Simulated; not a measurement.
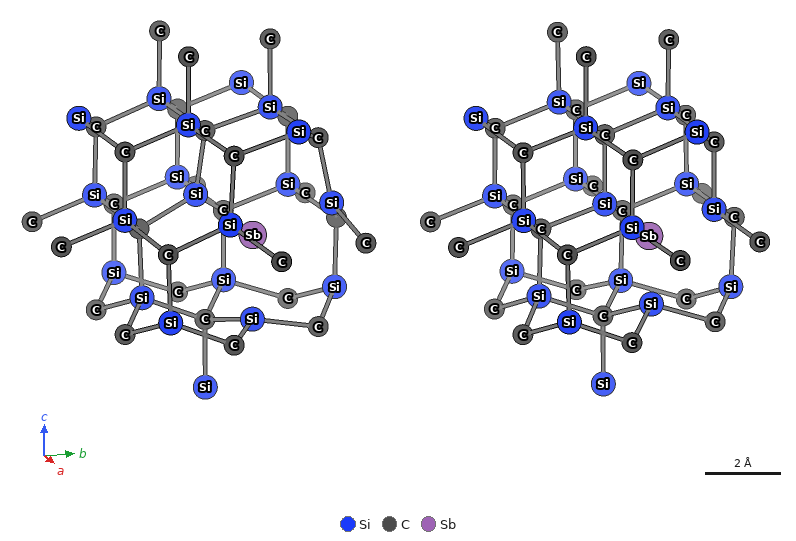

Two geometries of a defect cell of composition Si128C127Sb, drawn at one scale. One is the start of a relaxation, the other its converged end. The picture is a ball-and-stick view of the atoms within 5.0 Å of the atom that moves most (axes of the cell of the calculation (origin shifted)), seen slightly off an axis.

Computed with DFT, PBEsol, PAW, plane waves. (plane-wave cutoff 420 eV; k-point mesh 1 × 1 × 1; mesh shifted by (0.25, 0.25, 0.25); collinear spin; atoms relaxed in a fixed cell; force threshold 0.03 eV/Å; at most 80 steps)

> Which one is relaxed?

The left one is the relaxed one. Over 6 geometry steps the energy falls by 19.651 eV per cell of the calculation. Largest force component: 22 eV/Å at the start, 0.024 eV/Å at the end. The largest moves, 0.46 Å, are those of Si atoms. Largest moves by element: Si 0.46 Å, C 0.14 Å, Sb 0.05 Å. The cell stays as it was. Near-neighbour distances that change, for instance: Si–Si 3.059 → 3.805 Å, Si–Si 3.054 → 3.786 Å, Si–Si 3.072 → 3.796 Å, Si–Si 3.102 → 3.819 Å. Among the angles between lasting bonds that change: Si–C–Si 110.6° → 97.0°, Si–C–Si 109.9° → 97.0°, Si–C–Si 109.4° → 97.5°.

The run behind this (256 atoms in its input, 3 SCF iterations) needed 53 s of wall time on one NVIDIA GB300 GPU, with 8 threads of Arm Neoverse V2. The command was `dft run in.yaml --threads 8 --pin off --max-ram 118750MiB --runs-dir r --events-out ev --progress --plain --backend cuda --devices 0,`. The host was shared, and the program was a development build.
